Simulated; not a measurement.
# honeycomb BP monolayer: electron bands

Honeycomb BP monolayer; a = 3.206 Å in the plane. The plot shows bands computed with PBE (a plane-wave cutoff of 420 eV and 18 × 18 × 1 k-points). Zero is the top of the valence band.

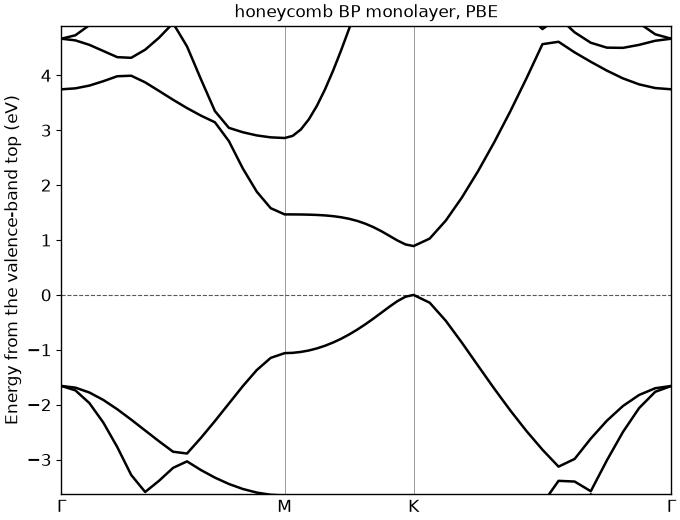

## Exercises

1. Where on the path does the valence band peak?
2. Where does the lowest empty state lie?
3. Is the gap on this path direct, and how large is it?

## Answers

1. At K.
2. At K.
3. Direct, 0.89 eV.

Gaps from PBE tend to fall short of measured ones, often by a third or more.

Cost of the run (SCF, bands and DOS, PBE-D3(BJ), BP, 2 atoms, k-mesh 18×18×1, cutoff 420 eV): 5.2 s of wall time on 2 threads of Arm Neoverse V1, shared host.
